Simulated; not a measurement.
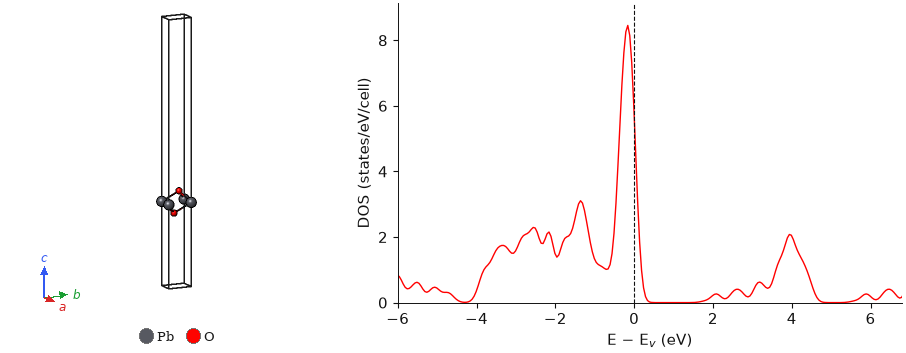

Density of states, beside the structure. Energies are counted from the top of the valence band. The curve is built from the levels of the k mesh with Gaussians 0.3 eV wide, which also blur the band edges.

Calculation on PbO2 (slab), 3 atoms in the cell, 1T monolayer type, hydrostatic strain −3.0%.

Computed with an electronic-structure code: DFT, PBE, plane waves, PAW, no spin polarisation, 12×12×1 k mesh, 420 eV cutoff.

Is there a gap at the Fermi level, and how wide?

Answer. There is a gap; over the k points computed it is 1.81 eV (indirect; the smallest direct gap is 1.94 eV).

Where is the tallest peak of the filled states in the window?

Answer. Within the window shown, the tallest peak of the filled states lies 0.2 eV under the valence-band top, at about 8.5 states per eV and cell.

The atoms aren't at rest in this cell (largest force 0.5 eV/Å), so the relaxed material can differ. Spin-orbit coupling is left out, which matters for Pb.

Timing: the PBE single point behind this (3 atoms in its input) needed 2.9 s of wall time on 4 threads of Arm Neoverse V1. Command: `dft run input.yaml --threads 4 --pin off --max-ram 5529MiB --backend cpu --events-out ev --progress --plain --runs-dir out`. The host was shared, so the time is rough. The program was a development build.
